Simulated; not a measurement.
**Single-point calculation, with input and output: GaN**

System: GaN (Pm-3m, 2 atoms in the cell).
Method: DFT, r2SCAN, plane waves, PAW, no spin polarisation.

The structure was built on a prototype by a generator. The geometry comes from this level: r2SCAN. It belongs to a series of runs on one base structure; here: drawn settings. Figures and captions count atoms from 1; the log counts them from 0 in places.

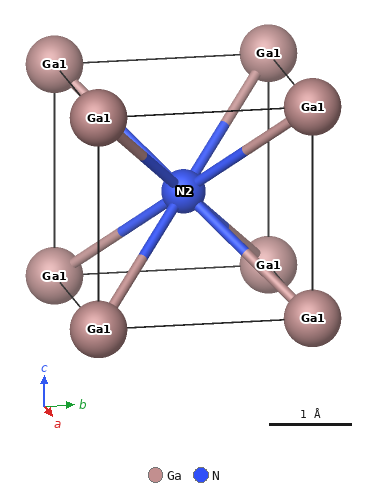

The input geometry (ball-and-stick view of the cell of the calculation, seen slightly off an axis; atoms are numbered from 1 in the order of the input). An atom can appear more than once, as a periodic image. Near neighbours in the periodic cell (some may lie outside the picture): Ga has 8 N at 2.33 Å; N has 8 Ga at 2.33 Å.

### The input
```yaml
crystal:
  lattice:
    - [2.6955547957, 0.0, 0.0]
    - [0.0, 2.6955547957, 0.0]
    - [0.0, 0.0, 2.6955547957]
  atoms:
    - { symbol: Ga, position: [0.0, 0.0, 0.0] }
    - { symbol: "N", position: [0.5, 0.5, 0.5] }
kpoints:
  mp_grid: { grid: [6, 6, 6] }
hamiltonian:
  xc: r2scan
scf:
  occupations: { method: fermi_dirac, width: 0.02 }
output:
  optics:
    e_range: [0, 15]
    de: 0.1
    sigma: 0.4
    scissors: 0
    scheme: gaussian
    drude_damping: 0.02
    bands: { spectra_wanted_up_to: 15 }
```

Launched with:
```bash
dft run input.yaml --threads 4 --pin off --max-ram 3686MiB --backend cpu --events-out ev --progress --plain --runs-dir out
```

### Log
```
Engine: dft, aarch64-unknown-linux-gnu
Pseudopotentials: kind: paw
Pseudopotential: Ga, paw, valence charge 13, recommended cutoff 500 eV (meta_gga), Ga.paw
Pseudopotential: N, paw, valence charge 5, recommended cutoff 500 eV (meta_gga), N.paw
Functional definition: r2SCAN
  parameter k0 = 0.174
  parameter k1 = 0.065
  parameter a1 = 4.9479
  exchange = r2scan_x(k0 = k0, k1 = k1, a1 = a1)
  correlation = r2scan_c
Crystal: 2 atoms, lattice volume = 19.586 Å³
Basis set: ecut = 500 eV, 485 PW (Γ), exchange–correlation on 80×80×80 points (64 copies of the dense FFT grid, shifted against one another)
Bands: 13, of which v1, the nominal top of the filled ones, is band 9 counted from 1 (8 counted from 0)
Symmetry: 48 space group operations
Space group: Pm-3m (ITA 221), of the structure as read, at distance tolerance 2.7e-5 Å
k-points: 20 of 216
Non-local potential: Ga, projectors of the file, l = 0: 2, l = 1: 2, l = 2: 3, l = 3: 1
Non-local potential: N, projectors of the file, l = 0: 2, l = 1: 2, l = 2: 1
PAW form: soft (Blöchl's): semilocal exchange-correlation on the pseudo side does not see the compensation charge
PAW frozen core: Ga, regenerated for the run's functional (the file was generated under x = pbe(κ = 0.804, μ = 0.2195149727645171), c = pbe(β = 0.06672455060314922))
PAW frozen core: N, regenerated for the run's functional (the file was generated under x = pbe(κ = 0.804, μ = 0.2195149727645171), c = pbe(β = 0.06672455060314922))
PAW one-centre angular grid: Ga, 590 points (default); XC on 160 Gauss nodes
PAW one-centre angular grid: N, 302 points (default); XC on 160 Gauss nodes
Initial density: superposition of atomic densities (neutral atoms: chi_scale 0, normalization atom), corrected by the library's trained network
Initial wavefunctions: pseudopotential atomic-orbital guess
Functional: x = r2scan, c = r2scan; τ floored in thin density (d = 2e-4 eV/Å³)
SCF iter   1: F=—  HF=-4172.653549 eV  |F-HF|=—  |Δ(HF+E_count)|=         —  Δρ=1.25e-2  dr2=1.23e-2  dr2_τ=4.12e-2  ethr=1.77e-3  ⟨swp⟩=4.7  Hψ=1409  notcnv=0
preconditioner: auto → none  [metal: Δε(μ)=0.015 eV  Ē_g=19.451 eV  σ=0.020 eV  W_gap=0.19  n_scr=6 (ndim 8)  ℏωp=35.6 eV  f_vac=0.000  D(μ)=2.67/eV (n_scr^D=32)  sad-step TF]
SCF iter   2: F=—  HF=-4172.714348 eV  |F-HF|=—  |Δ(HF+E_count)|=   6.08e-2  Δρ=6.73e-3  dr2=6.90e-3  dr2_τ=1.53e-4  ethr=6.82e-5  ⟨swp⟩=2.1  Hψ=684  notcnv=0
SCF iter   3: F=—  HF=-4172.714691 eV  |F-HF|=—  |Δ(HF+E_count)|=   3.43e-4  Δρ=4.03e-3  dr2=1.46e-3  dr2_τ=2.68e-4  ethr=3.83e-5  ⟨swp⟩=2.4  Hψ=429  notcnv=0
SCF iter   4: F=—  HF=-4172.714579 eV  |F-HF|=—  |Δ(HF+E_count)|=   1.12e-4  Δρ=1.15e-3  dr2=1.49e-4  dr2_τ=2.28e-5  ethr=8.10e-6  ⟨swp⟩=2.5  Hψ=451  notcnv=0
SCF iter   5: F=—  HF=-4172.714598 eV  |F-HF|=—  |Δ(HF+E_count)|=   1.88e-5  Δρ=1.23e-4  dr2=1.19e-6  dr2_τ=2.15e-7  ethr=8.28e-7  ⟨swp⟩=2.0  Hψ=330  notcnv=0
SCF iter   6: F=—  HF=-4172.714595 eV  |F-HF|=—  |Δ(HF+E_count)|=   2.34e-6  Δρ=5.22e-5  dr2=6.36e-7  dr2_τ=3.80e-8  ethr=6.63e-9  ⟨swp⟩=2.0  Hψ=440  notcnv=0
SCF iter   7: F=—  HF=-4172.714595 eV  |F-HF|=—  |Δ(HF+E_count)|=   2.45e-8  Δρ=3.45e-6  dr2=1.44e-9  dr2_τ=8.45e-10  ethr=3.53e-9  ⟨swp⟩=2.0  Hψ=368  notcnv=0
SCF iter   8: F=—  HF=-4172.714595 eV  |F-HF|=—  |Δ(HF+E_count)|=   1.14e-9  Δρ=1.30e-6  dr2=2.99e-10  dr2_τ=1.32e-11  ethr=7.99e-12  ⟨swp⟩=2.0  Hψ=428  notcnv=0
SCF iter   9: F=-4172.714595 eV  HF=-4172.714595 eV  |F-HF|=9.09e-13  |Δ(HF+E_count)|=  5.55e-11  Δρ=1.10e-7  dr2=1.51e-12  dr2_τ=3.13e-14  ethr=1.00e-12  ⟨swp⟩=1.6  Hψ=771  notcnv=0
the search or the solves at the SCF's close seem to have found levels that the self-consistency loop had missed (the run counts 1). By its estimate they hold under 1e-12 electrons; where the run keeps them, the occupations were computed again with them
SCF 1 converged in 9 iterations: F = -4172.714595 eV  dr2 = 1.51e-12
  greatest PAW one-centre occupation: 0.996 electrons in one spin orbital (limit 2), on the Ga atom at site 0 (counted from 0), in its partial waves of l = 2
```

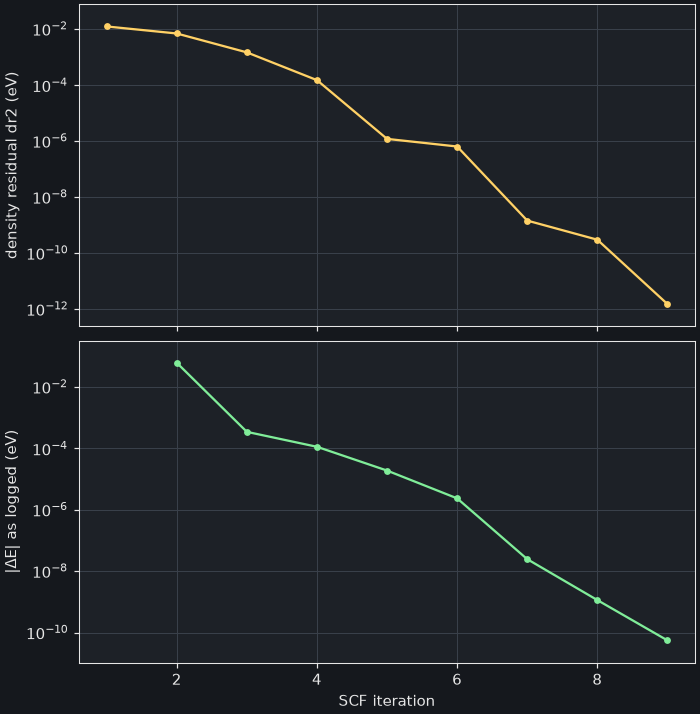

Convergence of the self-consistent field: density residual dr2 and size of the energy change against the SCF iteration. The residual falls at every step.

```
NSCF: frozen V_eff on 20 k-points
Optics k sum: 0 of 20 k-points
Optics k sum: 1 of 20 k-points
Optics k sum: 2 of 20 k-points
Optics k sum: 3 of 20 k-points
Optics k sum: 4 of 20 k-points
Optics k sum: 5 of 20 k-points
Optics k sum: 6 of 20 k-points
Optics k sum: 7 of 20 k-points
Optics k sum: 8 of 20 k-points
Optics k sum: 9 of 20 k-points
Optics k sum: 10 of 20 k-points
Optics k sum: 11 of 20 k-points
Optics k sum: 12 of 20 k-points
Optics k sum: 13 of 20 k-points
Optics k sum: 14 of 20 k-points
Optics k sum: 15 of 20 k-points
Optics k sum: 16 of 20 k-points
Optics k sum: 17 of 20 k-points
Optics k sum: 18 of 20 k-points
Optics k sum: 19 of 20 k-points
Optics k sum: 20 of 20 k-points
Optics k sum: 0 of 20 k-points
Optics k sum: 1 of 20 k-points
Optics k sum: 2 of 20 k-points
Optics k sum: 3 of 20 k-points
Optics k sum: 4 of 20 k-points
Optics k sum: 5 of 20 k-points
Optics k sum: 6 of 20 k-points
Optics k sum: 7 of 20 k-points
Optics k sum: 8 of 20 k-points
Optics k sum: 9 of 20 k-points
Optics k sum: 10 of 20 k-points
Optics k sum: 11 of 20 k-points
Optics k sum: 12 of 20 k-points
Optics k sum: 13 of 20 k-points
Optics k sum: 14 of 20 k-points
Optics k sum: 15 of 20 k-points
Optics k sum: 16 of 20 k-points
Optics k sum: 17 of 20 k-points
Optics k sum: 18 of 20 k-points
Optics k sum: 19 of 20 k-points
Optics k sum: 20 of 20 k-points
Optics k sum: 0 of 20 k-points
Optics k sum: 1 of 20 k-points
Optics k sum: 2 of 20 k-points
Optics k sum: 3 of 20 k-points
Optics k sum: 4 of 20 k-points
Optics k sum: 5 of 20 k-points
Optics k sum: 6 of 20 k-points
Optics k sum: 7 of 20 k-points
Optics k sum: 8 of 20 k-points
Optics k sum: 9 of 20 k-points
Optics k sum: 10 of 20 k-points
Optics k sum: 11 of 20 k-points
Optics k sum: 12 of 20 k-points
Optics k sum: 13 of 20 k-points
Optics k sum: 14 of 20 k-points
Optics k sum: 15 of 20 k-points
Optics k sum: 16 of 20 k-points
Optics k sum: 17 of 20 k-points
Optics k sum: 18 of 20 k-points
Optics k sum: 19 of 20 k-points
Optics k sum: 20 of 20 k-points
Optics k sum: 0 of 20 k-points
Optics k sum: 1 of 20 k-points
Optics k sum: 2 of 20 k-points
Optics k sum: 3 of 20 k-points
Optics k sum: 4 of 20 k-points
Optics k sum: 5 of 20 k-points
Optics k sum: 6 of 20 k-points
Optics k sum: 7 of 20 k-points
Optics k sum: 8 of 20 k-points
Optics k sum: 9 of 20 k-points
Optics k sum: 10 of 20 k-points
Optics k sum: 11 of 20 k-points
Optics k sum: 12 of 20 k-points
Optics k sum: 13 of 20 k-points
Optics k sum: 14 of 20 k-points
Optics k sum: 15 of 20 k-points
Optics k sum: 16 of 20 k-points
Optics k sum: 17 of 20 k-points
Optics k sum: 18 of 20 k-points
Optics k sum: 19 of 20 k-points
Optics k sum: 20 of 20 k-points
output.optics: what the bands over the 20 summed would add to eps1, eps2 and the energy-loss function is held between a lower and an upper bound (7 Lanczos steps). eps1, eps2 and their loss function (loss_summed_bands) are given on every row as the summed bands alone make them. Along an axis, on a row where the two bounds hold the loss function to about 1 % of the greater of itself and 0.5 % of |1/eps|, its cell (loss_completed) is given, with the completed eps1 and eps2 that it is formed of (a cell that is left empty reads nan in the table and null in the record). The two bounds hold it so along every axis on all 150 rows up to 15.000 eV. The run works to bound the rows up to 15.000 eV and no higher ones: a peak of the loss function over that energy may be left empty with no warning. To have the run work for it, set output.optics.bands.spectra_wanted_up_to to a higher energy. perfect_screening_sum, loss_f_sum_n_eff and, beside carriers, perfect_screening_limit are those of loss_summed_bands: over the bounded function the two sums would run over rows that are not all bounded, and lack what the bands left out lay past the top of the energy grid. Bounded is said of the bands left out alone, which are those that the basis at basis.ecutwfc holds: it says nothing of that cutoff, of the k-point mesh, of what the sum inside its cells errs by (eps2_relative_error), of the factors of all_electron_strengths, nor of how far the SCF is converged. The bands left out are taken at the k-points, and what their mean over the points' cells stands off that by is in neither bound: the run's estimate of it, which the test of a row counts in, is 0.11 % of |eps| at the most among the values given; where the mean stood off by over 0.5 % the points' spread read 0.1 to 3 times that
SCF converged after 9 iterations
Free energy (F): -4172.714595 eV
Harris-Foulkes:  -4172.714595 eV  (|F-HF|=9.09e-13)
Internal energy: -4172.711546 eV  (E = F + TS)
E sigma→0 (E₀):  -4172.713070 eV
Entropy (-TS):   -0.003050 eV (-1.525 meV/atom)
Fermi energy:    13.478902 eV
--- Per-component energies (eV) ---
  E_band       = 26.793149
  E_kinetic    = 244.082922
  E_local      = -1666.821072  (includes V_loc(G=0)·N_el)
  E_nonlocal   = 477.815505
  E_hartree    = 779.831863
  E_xc         = -120.505898
  E_vxc        = -141.923376  (∫ρ·V_xc dr)
  E_paw        = -2137.763196  (= ΣΔE_a)
  E_vpaw       = -453.781394  (= ΣTr[D̂ρ^β])
  E_aug_tail   = -0.000025  (compensation charges beyond the density's cutoff)
  E_vtau       = 7.756902  (kinetic-family band-sum trace: ∫τ·v_τ [+ j·A + Jᵃ·Aᵃ] dr)
  E_ewald      = -1748.669010
  E_core_change = -0.682634  (= ΣΔE_core)
  E_smearing   = -0.003050  (= −TS)
  E_closure    = 0.000000  (closes the sum)
  Σ components = -4172.714595   (vs F -4172.714595, Δ=0.00e0)
--- Band table (eV; the first three rows and the last of 20) ---
  k-point 0: bands = ["-5.1134", "-2.8610", "-2.8610", "-2.3101", "-2.3101", "-2.3101", "11.8450", "11.8450", "11.8450", "11.9938", "23.8345", "23.8345", "28.4157"]
  k-point 1: bands = ["-4.6679", "-2.8488", "-2.7753", "-2.3609", "-2.3609", "-2.3059", "8.5179", "12.1812", "12.1812", "14.2655", "23.2897", "24.3414", "27.6156"]
  k-point 2: bands = ["-3.5084", "-2.8244", "-2.6028", "-2.4601", "-2.4601", "-2.2975", "5.1073", "12.9378", "12.9378", "16.0279", "21.0495", "25.8578", "25.8578"]
  k-point 19: bands = ["-2.8143", "-2.8143", "-2.8143", "-2.1587", "-2.1587", "0.6110", "9.9951", "9.9951", "9.9951", "14.9968", "14.9968", "14.9968", "17.2025"]
```

### Results in brief

```tsv
quantity	value
outcome	converged
space group (tolerance 0.01 Å)	Pm-3m (221)
electrons treated	18
free energy	−4172.7146 eV
Fermi energy	13.479 eV
band gap	none (metallic)
hardware	4 threads of Arm Neoverse V1, 24 GiB of memory available, shared host
wall time	3.6 s (CPU time 12 s)
peak memory	0.46 GiB
```

### Remarks

Settings chosen away from the usual ones: drawn settings. The program warns: the optical spectrum is taken on partly filled bands.
